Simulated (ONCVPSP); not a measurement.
**An ONCV potential for arsenic, from input to tests**

Task: generate the file, and judge it by its errors in other configurations, its logarithmic derivatives, its ghosts and its cutoff.

Program: ONCVPSP 4.0.1. Reference atom: PBE, scalar-relativistic, spherical and spin-unpolarised. All values are calculated.

### Step 1. The design

The settings as typed:

```
element                 : arsenic (As, Z = 33)
type                    : optimised norm-conserving Vanderbilt (ONCV)
frozen core             : [Ne]
valence charge          : 23
reference configuration : 3s2 3p6 3d10 4s2 4p3
partial waves           : 3s+4s: rc 0.85 bohr, ncon 5, nbas 10, qcut 14.3 1/bohr, 2 projectors; 3p+4p: rc 1.15 bohr, ncon 4, nbas 9, qcut 10.2 1/bohr, 2 projectors; 3d: rc 1.25 bohr, ncon 4, nbas 9, qcut 10.4 1/bohr, 2 projectors, debl 1.3 Ha
local potential         : polynomial inside 0.60 bohr (lpopt 5, dvloc0 1 Ha)
core correction         : not asked for
```

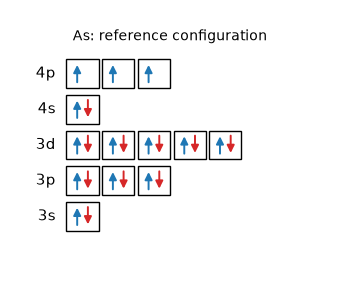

The outer shells as boxes. The arrows follow Hund's rule for the drawing; the calculation itself is spin-unpolarised.

### Step 2. Generation

Contents of As.dat:

```
# ATOM AND REFERENCE CONFIGURATION
# atsym  z   nc   nv     iexc    psfile
  As 33.00    3    5        4      upf
#
#   n    l    f
    1    0    2.00
    2    0    2.00
    2    1    6.00
    3    0    2.00
    3    1    6.00
    3    2   10.00
    4    0    2.00
    4    1    3.00
#
# PSEUDOPOTENTIAL AND OPTIMIZATION
# lmax
    2
#
#   l,   rc,      ep,       ncon, nbas, qcut
    0    0.85    0.00    5   10   14.30
    1    1.15    0.00    4    9   10.20
    2    1.25    0.00    4    9   10.40
#
# LOCAL POTENTIAL
# lloc, lpopt,  rc(5),   dvloc0
    4    5    0.60    1.00
#
# VANDERBILT-KLEINMAN-BYLANDER PROJECTORs
# l, nproj, debl
    0    2    0.60
    1    2    2.90
    2    2    1.30
#
# MODEL CORE CHARGE
# icmod, fcfact, rcfact
    0    0.00    0.00
#
# LOG DERIVATIVE ANALYSIS
# epsh1, epsh2, depsh
   -8.00    5.00    0.04
#
# OUTPUT GRID
# rlmax, drl
    6.00    0.01
#
# TEST CONFIGURATIONS
# ncnf
    4
# nvcnf
#   n    l    f
    5
    3    0    2.00
    3    1    6.00
    3    2   10.00
    4    0    2.00
    4    1    2.00
#
    5
    3    0    2.00
    3    1    6.00
    3    2   10.00
    4    0    2.00
    4    1    1.00
#
    5
    3    0    2.00
    3    1    6.00
    3    2   10.00
    4    0    2.00
    4    1    0.00
#
    5
    3    0    2.00
    3    1    6.00
    3    2    9.00
    4    0    2.00
    4    1    3.00
#
```

Run with:

```sh
oncvpsp.x < As.dat > As.out
```

Output in As.out (without the consistency checks and plot data):

```text
ONCVPSP  (Optimized Norm-Conservinng Vanderbilt PSeudopotential)
scalar-relativistic version 4.0.1

#   n    l    f        energy (Ha)
    1    0    2.00    -4.3068475E+02
    2    0    2.00    -5.4637418E+01
    2    1    6.00    -4.7908348E+01
    3    0    2.00    -6.9936029E+00
    3    1    6.00    -4.9125576E+00
    3    2   10.00    -1.4936966E+00
    4    0    2.00    -5.3265325E-01
    4    1    3.00    -1.9091332E-01

Reference configufation results
  iterations    23
  all-electron total energy (Ha)   -2.26080651D+03

Begin loop to  construct optimized pseudo wave functions
and semi-local pseudopoentials for all angular momenta

Calculating optimized projector #   1

 for l=   0

    Fraction of norm inside rc  0.871753
    Optimizing pswf for qcut=  14.29 a_B^-1,  ecut= 102.05 Ha
    Residual kinetic energy error=  5.80D-05 Ha

    Energy error per electron        Cutoff
         Ha          eV             Ha
         0.01000     0.27211       69.66
         0.00100     0.02721       84.93
         0.00010     0.00272       97.81
         0.00001     0.00027      358.99

Calculating optimized projector #   2

 for l=   0

    Fraction of norm inside rc  0.041996
    Optimizing pswf for qcut=  14.29 a_B^-1,  ecut= 102.05 Ha
    Residual kinetic energy error=  1.56D-05 Ha

    Energy error per electron        Cutoff
         Ha          eV             Ha
         0.01000     0.27211       55.32
         0.00100     0.02721       75.96
         0.00010     0.00272       91.18
         0.00001     0.00027      107.45

Calculating optimized projector #   1

 for l=   1

    Fraction of norm inside rc  0.966731
    Optimizing pswf for qcut=  10.20 a_B^-1,  ecut=  52.05 Ha
    Residual kinetic energy error=  1.88D-04 Ha

    Energy error per electron        Cutoff
         Ha          eV             Ha
         0.01000     0.27211       39.59
         0.00100     0.02721       46.61
         0.00010     0.00272       67.48
         0.00001     0.00027      202.11

Calculating optimized projector #   2

 for l=   1

    Fraction of norm inside rc  0.045964
    Optimizing pswf for qcut=  10.20 a_B^-1,  ecut=  52.05 Ha
    Residual kinetic energy error=  5.75D-05 Ha

    Energy error per electron        Cutoff
         Ha          eV             Ha
         0.01000     0.27211       32.13
         0.00100     0.02721       42.17
         0.00010     0.00272       50.30
         0.00001     0.00027       81.59

WARNING wellstate: negative energy specified for n= 4 l=  2
WARNING scattering state with energy  0.25000000
WARNING will be used for the first projector

   Wellstate for l =  2  n =  4
     eigenvalue =   0.2500
     asymptotic potential =   0.7500
     half-point radius =  5.8777

Calculating optimized projector #   1

 for l=   2

    Fraction of norm inside rc  0.931981
    Optimizing pswf for qcut=  10.39 a_B^-1,  ecut=  53.93 Ha
    Residual kinetic energy error=  1.29D-03 Ha

    Energy error per electron        Cutoff
         Ha          eV             Ha
         0.01000     0.27211       47.03
         0.00100     0.02721       57.56
         0.00010     0.00272      190.08
         0.00001     0.00027      252.26

Calculating optimized projector #   2

 for l=   2

    Fraction of norm inside rc  0.018892
    Optimizing pswf for qcut=  10.39 a_B^-1,  ecut=  53.93 Ha
    Residual kinetic energy error=  1.96D-04 Ha

    Energy error per electron        Cutoff
         Ha          eV             Ha
         0.01000     0.27211       37.77
         0.00100     0.02721       47.92
         0.00010     0.00272       58.70
         0.00001     0.00027      159.57

Construct Vanderbilt / Kleinmman-Bylander projectors

B matrix Hermiticity error, ll=   0
   1   2    1.3749E-03

  Orthonormal projector coefficients  3.9096E+01  4.9254E+00

B matrix Hermiticity error, ll=   1
   1   2    6.4684E-04

  Orthonormal projector coefficients  1.3995E+01 -2.8937E+00

B matrix Hermiticity error, ll=   2
   1   2    1.3874E-04

  Orthonormal projector coefficients -8.8088E+00 -7.0655E+00

Pseudoatom total energy -312.932226

Diagnostic tests using Vanderbilt-Kleinman-Bylander pseudopotentials
  1 or more projectors used as specified by nproj input data

   l    rcore       rmatch      e in        delta e   norm test  slope test

   0   0.8502856   0.8761021  -6.9936029  -0.0000068   1.0003228   1.0003374
   0   0.8502856   0.8761021  -0.5326533   0.0000409   1.0001531   1.0001266

   1   1.1536175   1.1886438  -4.9125576  -0.0000165   1.0003158   1.0003024
   1   1.1536175   1.1886438  -0.1909133   0.0000126   1.0000629   1.0000572

   2   1.2543928   1.2924789  -1.4936966  -0.0000092   1.0002241   1.0002438
   2   1.2543928   1.2924789   0.2500000   0.0000224   1.0003375   1.0003375

 Testing for bound ghosts
   n   l    E NL Schr. Eq   E Basis Diag.   E Cutoff

   1   0       -6.993610       -6.993578    620.12
   2   0       -0.532612       -0.132091    620.12

   2   1       -4.912574       -4.912569    298.53
   3   1       -0.190901       -0.019534    298.53

   3   2       -1.493706       -1.493614    282.46

 Testing for highly-localized positive-energy ghosts
       l    <radius>/rc     E Basis Diag.   E Cutoff

       0        0.942599       34.198755    620.12  WARNING - GHOST(+)

Test configuration 0

   n   l     f        eae           eps        diff
   1   0  2.0000 -430.68474654
   2   0  2.0000  -54.63741766
   2   1  6.0000  -47.90834793
   3   0  2.0000   -6.99360286   -6.99360965   -6.79D-06
   3   1  6.0000   -4.91255763   -4.91257412   -1.65D-05
   3   2 10.0000   -1.49369658   -1.49370573   -9.16D-06
   4   0  2.0000   -0.53265325   -0.53261234    4.09D-05
   4   1  3.0000   -0.19091332   -0.19090069    1.26D-05

    Total energies and differences
      AE_ref= -2.26080651D+03  AE_tst= -2.26080651D+03  dif=  0.00D+00
      PS_ref= -3.12932226D+02  PS_tst= -3.12932226D+02  dif= -5.17D-12
      PSP excitation error=  5.17D-12

Test configuration 1

   n   l     f        eae           eps        diff
   1   0  2.0000 -431.04793338
   2   0  2.0000  -54.99773572
   2   1  6.0000  -48.26903610
   3   0  2.0000   -7.35274464   -7.35313598   -3.91D-04
   3   1  6.0000   -5.27167127   -5.27196566   -2.94D-04
   3   2 10.0000   -1.85213267   -1.85222105   -8.84D-05
   4   0  2.0000   -0.85830378   -0.85827495    2.88D-05
   4   1  2.0000   -0.49022998   -0.49021686    1.31D-05

    Total energies and differences
      AE_ref= -2.26080651D+03  AE_tst= -2.26047028D+03  dif=  3.36D-01
      PS_ref= -3.12932226D+02  PS_tst= -3.12595963D+02  dif=  3.36D-01
      PSP excitation error= -3.48D-05

Test configuration 2

   n   l     f        eae           eps        diff
   1   0  2.0000 -431.48242963
   2   0  2.0000  -55.42607330
   2   1  6.0000  -48.69813149
   3   0  2.0000   -7.77848885   -7.77975951   -1.27D-03
   3   1  6.0000   -5.69728781   -5.69823366   -9.46D-04
   3   2 10.0000   -2.27619489   -2.27648994   -2.95D-04
   4   0  2.0000   -1.22918273   -1.22922963   -4.69D-05
   4   1  1.0000   -0.83306953   -0.83309174   -2.22D-05

    Total energies and differences
      AE_ref= -2.26080651D+03  AE_tst= -2.25981179D+03  dif=  9.95D-01
      PS_ref= -3.12932226D+02  PS_tst= -3.11937380D+02  dif=  9.95D-01
      PSP excitation error= -1.29D-04

Test configuration 3

   n   l     f        eae           eps        diff
   1   0  2.0000 -431.97662462
   2   0  2.0000  -55.91023323
   2   1  6.0000  -49.18349980
   3   0  2.0000   -8.25834629   -8.26112919   -2.78D-03
   3   1  6.0000   -6.17686237   -6.17895351   -2.09D-03
   3   2 10.0000   -2.75313011   -2.75384179   -7.12D-04
   4   0  2.0000   -1.63281311   -1.63306935   -2.56D-04

    Total energies and differences
      AE_ref= -2.26080651D+03  AE_tst= -2.25879371D+03  dif=  2.01D+00
      PS_ref= -3.12932226D+02  PS_tst= -3.10919076D+02  dif=  2.01D+00
      PSP excitation error= -3.53D-04

Test configuration 4

   n   l     f        eae           eps        diff
   1   0  2.0000 -431.54171459
   2   0  2.0000  -55.54168771
   2   1  6.0000  -48.80894254
   3   0  2.0000   -7.79203305   -7.77090441    2.11D-02
   3   1  6.0000   -5.70204567   -5.67911472    2.29D-02
   3   2  9.0000   -2.26515239   -2.22231969    4.28D-02
   4   0  2.0000   -0.96122768   -0.96142562   -1.98D-04
   4   1  3.0000   -0.55929211   -0.55912307    1.69D-04

    Total energies and differences
      AE_ref= -2.26080651D+03  AE_tst= -2.25893856D+03  dif=  1.87D+00
      PS_ref= -3.12932226D+02  PS_tst= -3.11083585D+02  dif=  1.85D+00
      PSP excitation error=  1.93D-02
```

Wall time 6.5 s (1 thread of Intel Xeon Platinum 8259CL at 2.50GHz, shared host).

The projector energies used in the d channel were -1.494, 0.250 Ha; the program set a typed value aside.

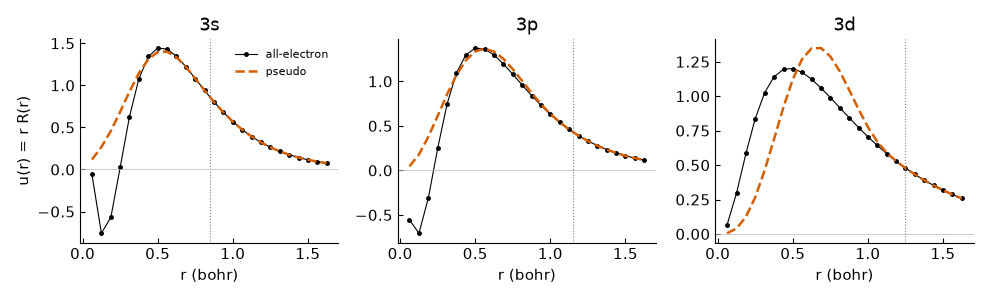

All-electron and pseudo partial waves (3s, 3p, 3d), with the matching radii dotted. The curves join 26 sampled radii, too few to resolve the innermost nodes.

### Step 3. Transferability, from the output's test configurations

The tests as a table, with energies relative to 3s2 3p6 3d10 4s2 4p3.

```csv
valence configuration,charge,ΔE all-electron (eV),error AE − PS (meV)
3s2 3p6 3d10 4s2 4p2,+1,9.149,-0.9
3s2 3p6 3d10 4s2 4p1,+2,27.068,-3.5
3s2 3p6 3d10 4s2 4p0,+3,54.771,-9.6
3s2 3p6 3d9 4s2 4p3,+1,50.829,+525
```

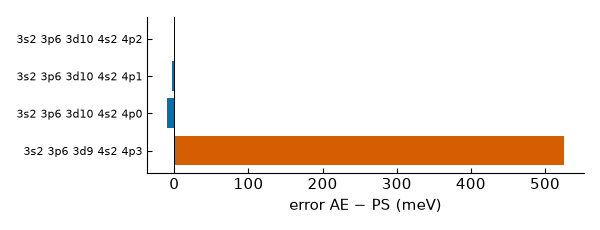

Error of the potential in each test configuration.

### Step 4. Does it scatter like the atom?

Taken from the files of the generation run. The phase is arctan(r·R′/R) of the radial function R, unwrapped, with energies in Ha. A pole is an energy at which the radial function vanishes at the test radius. The pseudo phase is shifted by a multiple of π to meet the all-electron one at the reference energy. Levels narrower than the energy grid can be missing from the poles. The last column is the largest difference on the grid between −0.5 and +0.5 Ha.

```tsv
channel	radius (bohr)	reference (Ha)	poles AE	poles PS	window around the reference with phases within 0.05 rad (Ha)	largest difference near zero (rad)
s	0.86	-0.53	-4.21	-4.21	the whole range	0.000
p	1.17	-0.19	-4.41	-4.41	the whole range	0.000
d	1.27	-1.49	-1.03	-1.03	the whole range	0.000
```

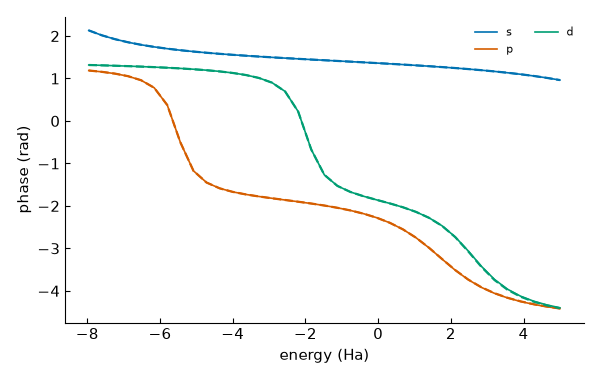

All-electron (solid) and pseudo (dashed) phases against energy.

### Step 5. Plane-wave cutoff and ghosts

From the same output: the cutoffs (Ha) at which the residual kinetic energy of the hardest occupied pseudo-wave falls to 1 and 0.1 mHa per electron are 85 Ha and 190 Ha.

The program's own ghost test: no bound ghost flagged; GHOST(+) flagged for s at 930.6 eV.

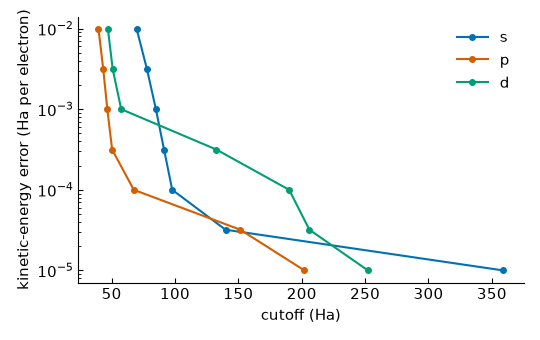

Convergence profile of the first projector's wave in each channel.

### Step 6. Outcome

| quantity | value |
| --- | --- |
| cutoffs for 1 and 0.1 mHa per electron, occupied waves | 85 Ha and 190 Ha |
| bound ghosts | none found |
| GHOST(+) flags | s at 931 eV |
| largest test error (AE − PS) | +525 meV, for 3s2 3p6 3d9 4s2 4p3 |
| largest phase difference near zero energy, channels read | 0.000 rad |
| projector energies reset by the program | d: -1.494, 0.250 Ha |

What this shows: By total energies transferability is poor: the largest error is 525 meV on 50.8 eV, for 3s2 3p6 3d9 4s2 4p3. That test lies far up in energy; among those under 40 eV, nearer to bonding, the largest error is 3.5 meV. The potential is very hard: the looser tolerance needs 85 Ha. No bound ghost shows below the valence levels. Near zero energy the phases of the channels with partial waves agree within 0.001 rad. The program also flags highly localised states, GHOST(+) (s).
